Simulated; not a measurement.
# The gap of CaTiN2 (Pmmn): a ladder of methods and an error budget

The study climbs from cheap functionals to G0W0 on CaTiN2 (Pmmn) and then asks what each convergence step is worth.

Method: density functionals, hybrids, G0W0, plane waves, PAW.

### Step 1. The structure

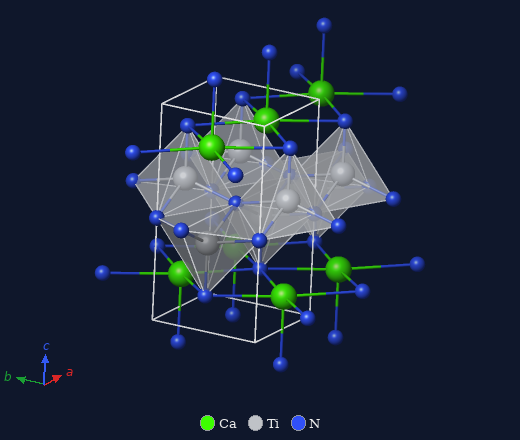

The cell as given, from a free direction (calcium green, titanium light grey, nitrogen blue). 2×1×1 cells are drawn. Some periodic images of atoms are drawn too.

Geometry: measured cell, ions relaxed with r2SCAN. The runs that relaxed it are not among those shown. The default PAW set here is soft_2. Its files were made with PBE.

### Step 2. r2SCAN bands

The cheap functional maps the bands first; the places of the edges decide which points the dearer methods must see.

This step: DFT, r2SCAN, plane waves, PAW.

File input.yaml:

```yaml
crystal:
  lattice:
    - [3.6131, 0.0, 0.0]
    - [0.0, 3.9365, 0.0]
    - [0.0, 0.0, 7.5421]
  atoms:
    - { symbol: Ca, position: [0.0, 0.5, 0.8496394539] }
    - { symbol: Ca, position: [0.5, 0.0, 0.1503605461] }
    - { symbol: Ti, position: [0.0, 0.5, 0.407547735] }
    - { symbol: Ti, position: [0.5, 0.0, 0.592452265] }
    - { symbol: "N", position: [0.5, 0.5, 0.5283250645] }
    - { symbol: "N", position: [0.0, 0.0, 0.4716749355] }
    - { symbol: "N", position: [0.0, 0.5, 0.1641950872] }
    - { symbol: "N", position: [0.5, 0.0, 0.8358049128] }
kpoints:
  mp_grid: { grid: [6, 6, 4] }
  band_path:
    path:
      - [[0.0, 0.0, 0.0], [0.5, 0.0, 0.0], [0.5, 0.5, 0.0], [0.0, 0.5, 0.0], [0.0, 0.0, 0.0], [0.0, 0.0, 0.5], [0.5, 0.0, 0.5], [0.5, 0.5, 0.5], [0.0, 0.5, 0.5], [0.0, 0.0, 0.5]]
      - [[0.5, 0.0, 0.0], [0.5, 0.0, 0.5]]
      - [[0.0, 0.5, 0.0], [0.0, 0.5, 0.5]]
      - [[0.5, 0.5, 0.0], [0.5, 0.5, 0.5]]
    npoints: 10
hamiltonian:
  xc: r2scan
scf:
  occupations: { method: fermi_dirac, width: 0.02 }
  n_extra_bands: 6
output:
  eigenvalues: true
  write_density: true
  write_potential: true
  elf: true
  volumetric_format: npy
```

Command:

```
dft run input.yaml --threads 3 --pin off --max-ram 64512MiB --backend cuda --events-out ev --progress --plain --runs-dir out --devices 1 --max-vram 24GiB  # rebuilt from the run's record
```

Numbers of over 12 decimals in the logs are rounded to 6 here.

Output:

```text
scf.n_extra_bands = 6 over 32 filled bands (N_el = 64.0): the run solves 38 bands
GPUs: using 1 of 1 available (devices: 1).
Engine: dft, x86_64-unknown-linux-gnu
Pseudopotentials: kind: paw
Pseudopotential: Ca, paw, valence charge 10, recommended cutoff 500 eV (meta_gga), Ca.paw
Pseudopotential: Ti, paw, valence charge 12, recommended cutoff 500 eV (meta_gga), Ti.paw
Pseudopotential: N, paw, valence charge 5, recommended cutoff 500 eV (meta_gga), N.paw
Functional definition: r2SCAN
  parameter k0 = 0.174
  parameter k1 = 0.065
  parameter a1 = 4.9479
  exchange = r2scan_x(k0 = k0, k1 = k1, a1 = a1)
  correlation = r2scan_c
device memory: the entry about to start is reckoned to put 4.4 GiB on a device that reports 70.8 GiB free (of which the cap on the GPU budget leaves the run 24.0 GiB)
GPU FFT provider: cuFFT
GPU libraries: cuBLAS 13.8.2, cuFFT 12.4.0, cuSOLVER 12.3.4
Crystal: 8 atoms, lattice volume = 107.271 Å³
Basis set: ecut = 500 eV, 2729 PW (Γ), exchange–correlation on 108×120×240 points (64 copies of the dense FFT grid, shifted against one another)
Bands: 38, of which v1, the nominal top of the filled ones, is band 32 counted from 1 (31 counted from 0)
Symmetry: 8 space group operations
Space group: Pmmn (ITA 59), of the structure as read, at distance tolerance 4.8e-5 Å
k-points: 48 of 144
Non-local potential: Ca, projectors of the file, l = 0: 3, l = 1: 2, l = 2: 2
Non-local potential: Ti, projectors of the file, l = 0: 3, l = 1: 2, l = 2: 3, l = 3: 1
Non-local potential: N, projectors of the file, l = 0: 2, l = 1: 2, l = 2: 1
PAW form: soft (Blöchl's): semilocal exchange-correlation on the pseudo side does not see the compensation charge
PAW frozen core: Ca, regenerated for the run's functional (the file was generated under x = pbe(κ = 0.804, μ = 0.219515), c = pbe(β = 0.066725))
PAW frozen core: Ti, regenerated for the run's functional (the file was generated under x = pbe(κ = 0.804, μ = 0.219515), c = pbe(β = 0.066725))
PAW frozen core: N, regenerated for the run's functional (the file was generated under x = pbe(κ = 0.804, μ = 0.219515), c = pbe(β = 0.066725))
PAW one-centre angular grid: Ca, 302 points (default); XC on 160 Gauss nodes
PAW one-centre angular grid: Ti, 590 points (default); XC on 160 Gauss nodes
PAW one-centre angular grid: N, 302 points (default); XC on 160 Gauss nodes
Initial density: superposition of atomic densities (neutral atoms: chi_scale 0, normalization atom), corrected by the library's trained network
Initial wavefunctions: pseudopotential atomic-orbital guess
GPU buffer pool allocated for 48600 grid points (all kernels)
GPU transforms: local potential and band sums: pruned to the plane-wave sphere, on 27×30×60
Functional: x = r2scan, c = r2scan; τ floored in thin density (d = 2e-4 eV/Å³)
SCF iter   1: F=—  HF=-10204.295987 eV  |F-HF|=—  |Δ(HF+E_count)|=         —  Δρ=1.75e-2  dr2=4.29e-1  dr2_τ=4.80e-1  ethr=1.77e-3  ⟨swp⟩=9.6  Hψ=9105  notcnv=0
preconditioner: auto → Resta (q_TF=auto, 2.503 Å⁻¹)  ε∞=4.3  [insulator: Δε(μ)=1.353 eV  Ē_g=13.153 eV  σ=0.020 eV  W_gap=1.00  n_scr=38 (ndim 8)  ℏωp=23.8 eV  f_vac=0.000  D(μ)=0.00/eV (n_scr^D=0)  ε∞_Penn≈4.3]
SCF iter   2: F=—  HF=-10204.499544 eV  |F-HF|=—  |Δ(HF+E_count)|=   2.04e-1  Δρ=9.81e-3  dr2=1.07e-1  dr2_τ=2.40e-2  ethr=6.70e-4  ⟨swp⟩=3.0  Hψ=3844  notcnv=0  defer=96
SCF iter   3: F=—  HF=-10204.487318 eV  |F-HF|=—  |Δ(HF+E_count)|=   1.22e-2  Δρ=3.77e-3  dr2=1.03e-2  dr2_τ=5.80e-4  ethr=1.67e-4  ⟨swp⟩=2.4  Hψ=2524  notcnv=0  defer=96
SCF iter   4: F=—  HF=-10204.487023 eV  |F-HF|=—  |Δ(HF+E_count)|=   2.95e-4  Δρ=1.50e-3  dr2=3.01e-3  dr2_τ=3.83e-4  ethr=1.60e-5  ⟨swp⟩=2.1  Hψ=2837  notcnv=0  defer=96
SCF iter   5: F=—  HF=-10204.486611 eV  |F-HF|=—  |Δ(HF+E_count)|=   4.12e-4  Δρ=4.72e-4  dr2=2.23e-4  dr2_τ=2.43e-5  ethr=4.70e-6  ⟨swp⟩=2.0  Hψ=2399  notcnv=0  defer=96
SCF iter   6: F=—  HF=-10204.486603 eV  |F-HF|=—  |Δ(HF+E_count)|=   8.77e-6  Δρ=1.60e-4  dr2=3.54e-5  dr2_τ=4.23e-6  ethr=3.49e-7  ⟨swp⟩=2.0  Hψ=2496  notcnv=0  defer=96
SCF iter   7: F=—  HF=-10204.486741 eV  |F-HF|=—  |Δ(HF+E_count)|=   1.38e-4  Δρ=5.91e-5  dr2=5.35e-6  dr2_τ=1.49e-7  ethr=5.53e-8  ⟨swp⟩=2.0  Hψ=2468  notcnv=0  defer=96
SCF iter   8: F=-10204.486741 eV  HF=-10204.486741 eV  |F-HF|=2.67e-8  |Δ(HF+E_count)|=   1.09e-7  Δρ=8.50e-6  dr2=9.62e-8  dr2_τ=4.85e-9  ethr=1.56e-10  ⟨swp⟩=7.8  Hψ=6503  notcnv=0
SCF 1 converged in 8 iterations: F = -10204.486741 eV  dr2 = 9.62e-8
[...]
device memory: the entry about to start is reckoned to put 5.9 GiB on a device that reports 70.8 GiB free (of which the cap on the GPU budget leaves the run 24.0 GiB)
NSCF: frozen V_eff on 124 k-points, pencils in batches of 32, up to order 168
SCF converged after 8 iterations
Free energy (F): -10204.486741 eV
Harris-Foulkes:  -10204.486741 eV  (|F-HF|=2.67e-8)
Internal energy: -10204.486741 eV  (E = F + TS)
E sigma→0 (E₀):  -10204.486741 eV
Fermi energy:    10.335662 eV
--- Per-component energies (eV) ---
  E_band       = -602.148359
  E_kinetic    = 1631.415871
  E_local      = -4414.742139  (includes V_loc(G=0)·N_el)
  E_nonlocal   = 314.229715
  E_hartree    = 1681.111027
  E_xc         = -704.012901
  E_vxc        = -1000.687642  (∫ρ·V_xc dr)
  E_paw        = -4353.303733  (= ΣΔE_a)
  E_vpaw       = -556.442224  (= ΣTr[D̂ρ^β])
  E_aug_tail   = 0.000253  (compensation charges beyond the density's cutoff)
  E_vtau       = 61.847130  (kinetic-family band-sum trace: ∫τ·v_τ [+ j·A + Jᵃ·Aᵃ] dr)
  E_ewald      = -4358.118332
  E_core_change = -1.066503  (= ΣΔE_core)
  E_smearing   = -0.000000  (= −TS)
  E_closure    = 0.000000  (closes the sum)
  Σ components = -10204.486741   (vs F -10204.486741, Δ=0.00e0)
--- Band table (eV; the first three rows and the last of 48) ---
  k-point 0: bands = [... 28 lower, 8.5654, 9.0878, 9.6914, 9.8113, 10.8859, 12.6399, 13.1589, 13.4756, ... 2 higher]
  k-point 1: bands = [... 28 lower, 8.6501, 9.1225, 9.6688, 9.6975, 10.8876, 12.7832, 13.0972, 13.1506, ... 2 higher]
  k-point 2: bands = [... 28 lower, 8.7125, 9.1788, 9.5648, 9.6438, 10.8893, 12.8992, 12.9958, 13.1424, ... 2 higher]
  k-point 47: bands = [... 28 lower, 8.1636, 8.1636, 8.8882, 8.8882, 12.5778, 12.5778, 12.6509, 12.6509, ... 2 higher]
```

Wall time 3 s (1 × NVIDIA H100 80GB HBM3 (shared by 3 runs) with 3 threads of AMD EPYC 7R13 (Zen 3), shared host); peak memory 1.2 GiB.

In the SCF lines HF is the Harris–Foulkes energy and dr2 the Hartree energy of the density residual, in eV; the loop may stop once dr2 is under the threshold and the program's other checks hold. Hψ counts applications of the Hamiltonian.

This step gave:

```
filled bands         : 32
gap                  : 1.075 eV
valence top at       : Γ
conduction bottom at : Γ
least direct gap     : 1.075 eV
```

The gap is direct, at Γ.

Electronic bands along the path, in eV, zero at the top of the highest nominally filled band:

| point | band 29 | band 30 | band 31 | band 32 | band 33 | band 34 | band 35 | band 36 |
| --- | --- | --- | --- | --- | --- | --- | --- | --- |
| Γ | -1.25 | -0.72 | -0.12 | 0.00 | 1.07 | 2.83 | 3.35 | 3.66 |
| X | -1.77 | -1.77 | -1.70 | -1.70 | 2.52 | 2.52 | 3.17 | 3.17 |
| S | -1.65 | -1.65 | -0.44 | -0.44 | 2.37 | 2.37 | 2.40 | 2.40 |
| Y | -1.45 | -1.45 | -1.11 | -1.11 | 3.11 | 3.11 | 3.21 | 3.21 |
| Γ | -1.25 | -0.72 | -0.12 | 0.00 | 1.07 | 2.83 | 3.35 | 3.66 |
| Z | -1.10 | -0.63 | -0.25 | -0.17 | 1.08 | 3.09 | 3.18 | 3.33 |
| U | -1.79 | -1.79 | -1.53 | -1.53 | 2.50 | 2.50 | 3.21 | 3.21 |
| R | -1.65 | -1.65 | -0.92 | -0.92 | 2.77 | 2.77 | 2.84 | 2.84 |
| T | -1.79 | -1.79 | -1.16 | -1.16 | 3.29 | 3.29 | 3.31 | 3.31 |
| Z | -1.10 | -0.63 | -0.25 | -0.17 | 1.08 | 3.09 | 3.18 | 3.33 |
| jump to X | -1.77 | -1.77 | -1.70 | -1.70 | 2.52 | 2.52 | 3.17 | 3.17 |
| U | -1.79 | -1.79 | -1.53 | -1.53 | 2.50 | 2.50 | 3.21 | 3.21 |
| jump to Y | -1.45 | -1.45 | -1.11 | -1.11 | 3.11 | 3.11 | 3.21 | 3.21 |
| T | -1.79 | -1.79 | -1.16 | -1.16 | 3.29 | 3.29 | 3.31 | 3.31 |
| jump to S | -1.65 | -1.65 | -0.44 | -0.44 | 2.37 | 2.37 | 2.40 | 2.40 |
| R | -1.65 | -1.65 | -0.92 | -0.92 | 2.77 | 2.77 | 2.84 | 2.84 |

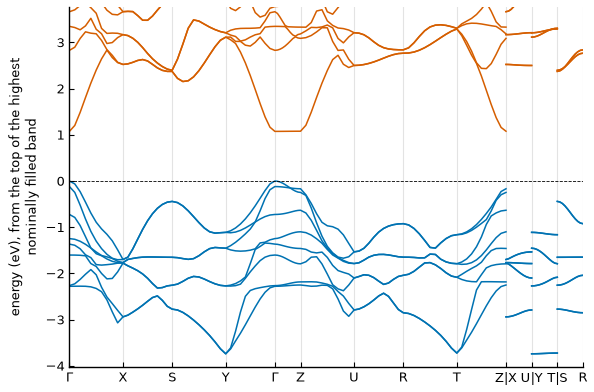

Electronic bands along the path; lines of filled and empty bands in two colours.

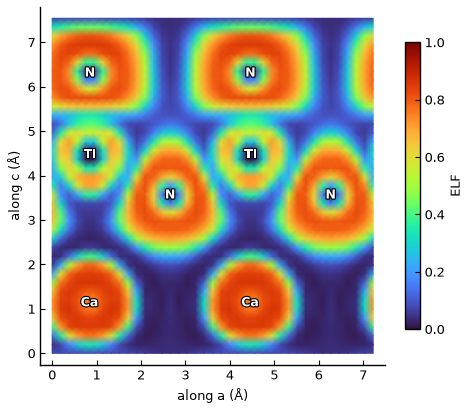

ELF in the ac plane at fractional y = 0.000, with atoms of Ca and Ti and N within 0.2 Å of it. It is the smooth field of the valence electrons, not physical close to the nuclei. The map starts off the cell's origin, so that atoms lie inside it.

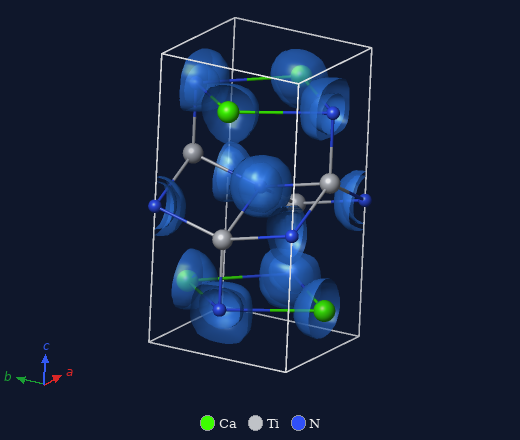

Surface of ELF = 0.8.

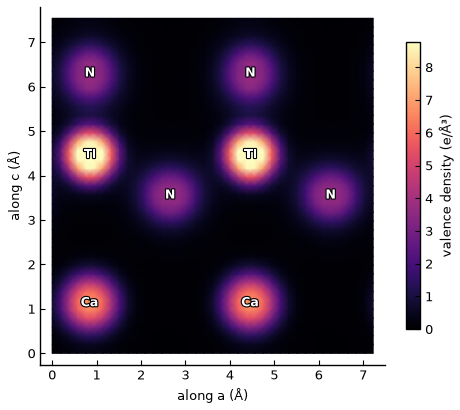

Valence density in the ac plane at fractional y = 0.000, with atoms of Ca and Ti and N within 0.2 Å of it. It is the smooth field of the valence electrons, not physical close to the nuclei. The map starts off the cell's origin, so that atoms lie inside it.

### Step 3. LDA

A second semilocal functional shows how much of the gap hangs on that choice alone.

This step: DFT, LDA, plane waves, PAW.

File input.yaml:

```yaml
crystal:
  lattice:
    - [3.6131, 0.0, 0.0]
    - [0.0, 3.9365, 0.0]
    - [0.0, 0.0, 7.5421]
  atoms:
    - { symbol: Ca, position: [0.0, 0.5, 0.8496394539] }
    - { symbol: Ca, position: [0.5, 0.0, 0.1503605461] }
    - { symbol: Ti, position: [0.0, 0.5, 0.407547735] }
    - { symbol: Ti, position: [0.5, 0.0, 0.592452265] }
    - { symbol: "N", position: [0.5, 0.5, 0.5283250645] }
    - { symbol: "N", position: [0.0, 0.0, 0.4716749355] }
    - { symbol: "N", position: [0.0, 0.5, 0.1641950872] }
    - { symbol: "N", position: [0.5, 0.0, 0.8358049128] }
kpoints:
  mp_grid: { grid: [6, 6, 4] }
  band_path:
    path:
      - [0.0, 0.0, 0.0]
      - [0.5, 0.0, 0.0]
      - [0.5, 0.5, 0.0]
      - [0.0, 0.5, 0.0]
      - [0.0, 0.0, 0.5]
      - [0.5, 0.0, 0.5]
      - [0.5, 0.5, 0.5]
      - [0.0, 0.5, 0.5]
    npoints: 1
hamiltonian:
  xc: lda
scf:
  occupations: { method: fixed }
  n_extra_bands: 6
output:
  eigenvalues: true
```

Output:

```text
[...]
GPUs: using 1 of 1 available (devices: 1).
[...]
GPU FFT provider: cuFFT
GPU libraries: cuBLAS 13.8.2, cuFFT 12.4.0, cuSOLVER 12.3.4
Crystal: 8 atoms, lattice volume = 107.271 Å³
Basis set: ecut = 420 eV, 2097 PW (Γ)
Bands: 38, of which v1, the nominal top of the filled ones, is band 32 counted from 1 (31 counted from 0)
Symmetry: 8 space group operations
[...]
k-points: 48 of 144
[...]
--- Band table (eV; the first three rows and the last of 48) ---
  k-point 0: bands = [... 28 lower, 8.3827, 8.9046, 9.5055, 9.6212, 10.2621, 11.8941, 12.5189, 12.7787, ... 2 higher]
  k-point 1: bands = [... 28 lower, 8.4533, 8.9342, 9.4805, 9.5045, 10.2640, 12.0344, 12.4405, 12.5095, ... 2 higher]
  k-point 2: bands = [... 28 lower, 8.5118, 8.9837, 9.3721, 9.4525, 10.2658, 12.2393, 12.2481, 12.5001, ... 2 higher]
  k-point 47: bands = [... 28 lower, 8.0370, 8.0370, 8.6764, 8.6764, 11.9659, 11.9659, 12.0499, 12.0499, ... 2 higher]
[key lines of the parts left out:]
SCF converged after 8 iterations
Free energy (F): -9953.852285 eV
Fermi energy:    9.621240 eV
```

Wall time 2 s (1 × NVIDIA H100 80GB HBM3 (shared by 3 runs) with 3 threads); peak memory 0.96 GiB; 2.7 s of CPU time.

This step gave:

- gap: 0.6409 eV
- valence top at: Γ
- conduction bottom at: Γ
- least direct gap: 0.6409 eV

The gap stands −0.43 eV against r2SCAN.

### Step 4. HSE06

The screened hybrid is the usual rung above semilocal functionals: a quarter of exact exchange, cut off beyond a few ångström.

This step: DFT, HSE06, plane waves, PAW.

input.yaml, as its differences from that of step 3:

```diff
@@ -15,3 +15,3 @@
 kpoints:
-  mp_grid: { grid: [6, 6, 4] }
+  mp_grid: { grid: [4, 4, 2] }
   band_path:
@@ -28,3 +28,3 @@
 hamiltonian:
-  xc: lda
+  xc: hse06
 scf:
```

Output:

```text
[...]
GPUs: using 1 of 1 available (devices: 1).
[...]
davidson cushion auto → on  (no smearing: the cushion is to keep the highest requested band from converging to the state above it; pin scf.eigensolver.cushion to override)
[...]
GPU FFT provider: cuFFT
GPU libraries: cuBLAS 13.8.2, cuFFT 12.4.0, cuSOLVER 12.3.4
Crystal: 8 atoms, lattice volume = 107.271 Å³
Basis set: ecut = 420 eV, 2097 PW (Γ)
[...]
Fermi energy:    9.421135 eV
[...]
--- Band table (eV; the first three rows and the last of 18) ---
  k-point 0: bands = [... 28 lower, 8.0282, 8.5937, 9.2439, 9.4211, 11.2523, 12.9869, 13.6682, 13.8800, ... 2 higher]
  k-point 1: bands = [... 28 lower, 8.2100, 8.7104, 9.1561, 9.2028, 11.2565, 13.3123, 13.3793, 13.8563, ... 2 higher]
  k-point 2: bands = [... 28 lower, 7.7337, 8.2902, 8.3641, 8.6969, 12.5936, 13.1142, 13.3813, 13.7895, ... 2 higher]
  k-point 17: bands = [... 28 lower, 7.5240, 7.5240, 8.4395, 8.4395, 12.9074, 12.9074, 13.0565, 13.0565, ... 2 higher]
[key lines of the parts left out:]
Free energy (F): -10180.616654 eV
```

It took 9.8 s on 1 × NVIDIA H100 80GB HBM3 (shared by 3 runs) with 3 threads; peak memory 1.3 GiB.

This step gave:

- gap: 1.831 eV
- valence top at: Γ
- conduction bottom at: Γ
- least direct gap: 1.831 eV

The gap stands +0.76 eV against r2SCAN.

### Step 5. PBE0

PBE0 differs from HSE06 by long-range exchange, so the pair shows what that tail is worth.

This step: DFT, PBE0, plane waves, PAW.

input.yaml, as its differences from that of step 4:

```diff
@@ -28,3 +28,3 @@
 hamiltonian:
-  xc: hse06
+  xc: pbe0
 scf:
```

Output:

```text
[...]
GPUs: using 1 of 1 available (devices: 1).
[...]
GPU FFT provider: cuFFT
GPU libraries: cuBLAS 13.8.2, cuFFT 12.4.0, cuSOLVER 12.3.4
Crystal: 8 atoms, lattice volume = 107.271 Å³
Basis set: ecut = 420 eV, 2097 PW (Γ)
Bands: 38, of which v1, the nominal top of the filled ones, is band 32 counted from 1 (31 counted from 0)
Symmetry: 8 space group operations
[...]
k-points: 18 of 32
[...]
Fermi energy:    9.063526 eV
[...]
--- Band table (eV; the first three rows and the last of 18) ---
  k-point 0: bands = [... 28 lower, 7.6406, 8.2099, 8.8914, 9.0635, 11.5960, 13.3396, 14.0131, 14.2639, ... 2 higher]
  k-point 1: bands = [... 28 lower, 7.8292, 8.3300, 8.7913, 8.8503, 11.6008, 13.6816, 13.7363, 14.2399, ... 2 higher]
  k-point 2: bands = [... 28 lower, 7.3399, 7.9154, 7.9758, 8.3204, 12.9663, 13.4743, 13.7524, 14.1710, ... 2 higher]
  k-point 17: bands = [... 28 lower, 7.1285, 7.1285, 8.0607, 8.0607, 13.2730, 13.2730, 13.4253, 13.4253, ... 2 higher]
[key lines of the parts left out:]
Free energy (F): -10181.822880 eV
```

The job ended after 9.6 s (1 × NVIDIA H100 80GB HBM3 (shared by 3 runs) with 3 threads; peak memory 1.3 GiB).

This step gave:

```yaml
gap: 2.532 eV
valence_top_at: Γ
conduction_bottom_at: Γ
least_direct_gap: 2.532 eV
```

The gap stands +1.46 eV against r2SCAN.

(Part 1 of 3 ends here.)

[Paths, hosts, dates, memory and timing lines, banners, echoed tables and standing remarks are left out of the program output.]

[Logs are printed without paths, hosts, clocks, repeated set-up lines and the standing remarks that a program may print on its own settings, such as how far it seeks lower states.]

[Runs of the session that timed out or met a known fault of the program may be left out.]

[Cells called generated may have been cut or substituted from an entry of the Crystallography Open Database or the Materials Project.]

[Hosts, paths, dates, database ids (printed as entryN), source tags and the programs' standing remarks are cut or masked in the printed files.]
